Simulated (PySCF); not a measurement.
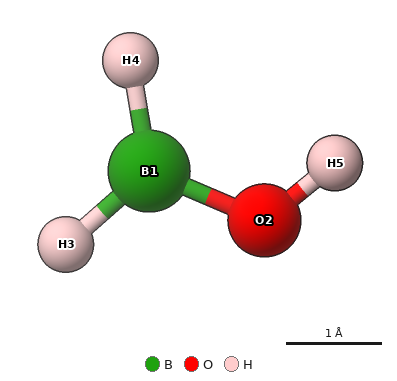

Starting structure of BH₃O. The picture is a ball-and-stick view, seen face on.

The start comes from GFN2-xTB.

Method: PBE0-D3(BJ)/def2-SVP geometry optimisation, gas phase in PySCF.

```xyz
5

B    -0.4175   -0.0073   -0.0055
O     0.8222   -0.4768   -0.0114
H    -1.2668   -0.8143   -0.0030
H    -0.6617    1.1479   -0.0027
H     1.5410    0.1562   -0.0118
```

Q: What does the optimiser find from here?

A: Over 4 geometry steps the energy falls by 1.18 kcal/mol. The largest moves after the best rigid fit, 0.044 Å, are those of H3 and H4. Largest moves by element: H 0.044 Å, O 0.031 Å, B 0.015 Å. Some distances before and after: B1–H3 1.172 → 1.209 Å, B1–H4 1.181 → 1.214 Å, B1–O2 1.326 → 1.345 Å, O2–H5 0.958 → 0.963 Å. Among the angles between lasting bonds that change: B1–O2–H5 117.9° → 113.4°. Cost: 2 s on 1 thread of Arm Neoverse V2, with other jobs on the host.

Step by step:

```csv
step,"E − E(0), kcal/mol"
0,0.00
1,-1.09
2,-1.09
3,-1.17
4,-1.18
```

The structure at the end:

```xyz
5

B    -0.4127   -0.0215   -0.0052
O     0.8442   -0.4990   -0.0106
H    -1.3031   -0.8387   -0.0035
H    -0.6269    1.1739   -0.0027
H     1.5158    0.1911   -0.0124
```
